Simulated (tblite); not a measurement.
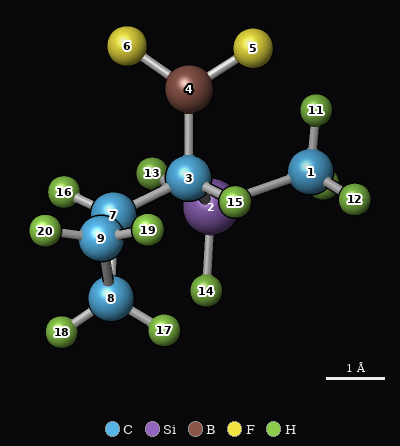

*The structure (ball-and-stick view, seen at a tilt; atoms are numbered from 1 in the order of the input).*

Bond lengths as drawn: B–C 1.55 Å, B–F 1.32 to 1.33 Å, C–C 1.50 to 1.52 Å, C–H 1.08 to 1.09 Å, C–Si 1.90 to 1.94 Å and H–Si 1.47 Å.

Run report: C5H11BF2Si, frequency calculation

The run: frequency calculation of C5H11BF2Si. Method and program: GFN2-xTB harmonic vibrations, gas phase (tblite 0.8.0).

It belongs to a series of runs on one base structure; here: constitutional isomer.

## The input
```
{"job": {"kind": "ir", "xc": "GFN2-xTB", "basis": "xTB"}, "charge": 0, "multiplicity": 1}
C      3.000713     0.066953     0.233511
Si     1.401960    -0.394252    -0.674190
C     -0.114579     0.389552     0.238916
B      0.053244     1.932063     0.176424
F      0.824185     2.609217     1.017044
F     -0.465182     2.690045    -0.777091
C     -1.393928    -0.129242    -0.386234
C     -1.886138    -1.505567    -0.059147
C     -2.622223    -0.304125     0.455537
H      3.871665    -0.308599    -0.294120
H      3.106319     1.144471     0.324037
H      3.024301    -0.347428     1.237827
H      1.422738     0.078422    -2.064281
H      1.174105    -1.844405    -0.650812
H     -0.056720     0.042972     1.273893
H     -1.547948     0.219046    -1.400093
H     -1.319731    -2.090817     0.649268
H     -2.343539    -2.094736    -0.839170
H     -2.551215    -0.077894     1.509172
H     -3.583175    -0.064997     0.026474
```

The first line tells a small driver script what to run in tblite; the rest is the geometry in Å.

Command:
```bash
OMP_NUM_THREADS=1 python <driver script> task.json out
```

## Output
```
mode    cm-1     km/mol
  1      37.1      0.27
  2      53.3      0.07
  3      66.7      0.50
  4      99.0      0.40
  5     111.8      0.34
  6     126.3      0.79
  7     139.5      1.54
  8     192.1      1.65
  9     303.9      6.79
 10     356.8      3.44
 11     379.2      8.50
 12     438.9     46.00
 13     491.3      4.31
 14     525.5     23.51
 15     579.3      1.17
 16     672.8    182.71
 17     707.0     44.41
 18     761.9     65.63
 19     777.2    199.78
 20     799.7     12.39
 21     816.7      5.18
 22     820.7     85.36
 23     839.5    256.42
 24     871.9     11.99
 25     898.6     23.35
 26     985.4      9.40
 27    1010.2      2.04
 28    1060.9    105.06
 29    1070.9     51.64
 30    1074.6      1.17
 31    1110.8      2.89
 32    1133.5     14.84
 33    1157.2      0.13
 34    1197.5    128.90
 35    1248.4    216.77
 36    1261.1    156.49
 37    1281.3    317.87
 38    1370.4     16.80
 39    1397.0     37.94
 40    1441.7      0.05
 41    1472.6      1.55
 42    1479.1      0.57
 43    1491.9      5.21
 44    2223.4    429.09
 45    2234.0    152.01
 46    2949.5     29.87
 47    3033.9     18.99
 48    3040.0     12.60
 49    3048.3     26.80
 50    3050.4     17.73
 51    3084.8     19.85
 52    3088.5     17.39
 53    3090.6     17.72
 54    3108.4     73.79
```

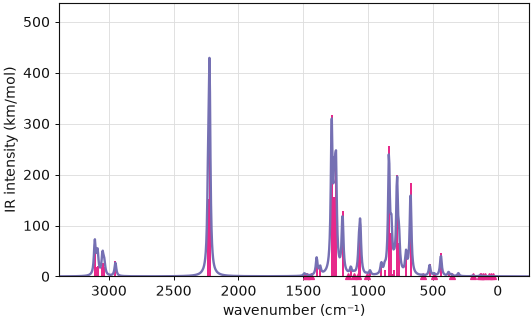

*Harmonic infrared spectrum, unscaled: sticks (degenerate modes added up, dark ones marked on the axis) with a Lorentzian envelope of 16 cm⁻¹ full width, scaled to the tallest stick.*

54 modes from 37 to 3108 cm⁻¹, none imaginary. The strongest line is at 2223 cm⁻¹ (429 km/mol).

## Key numbers

| quantity | value |
| --- | --- |
| outcome | converged |
| total energy | −784.1111 eV |
| zero-point energy | 94.4420 kcal/mol |
| hardware | 1 CPU thread, shared host |
| wall time | 1.4 s |
| peak memory | 0.18 GiB |

Hardware: one thread of Arm Neoverse N1. The machine was shared with other jobs.
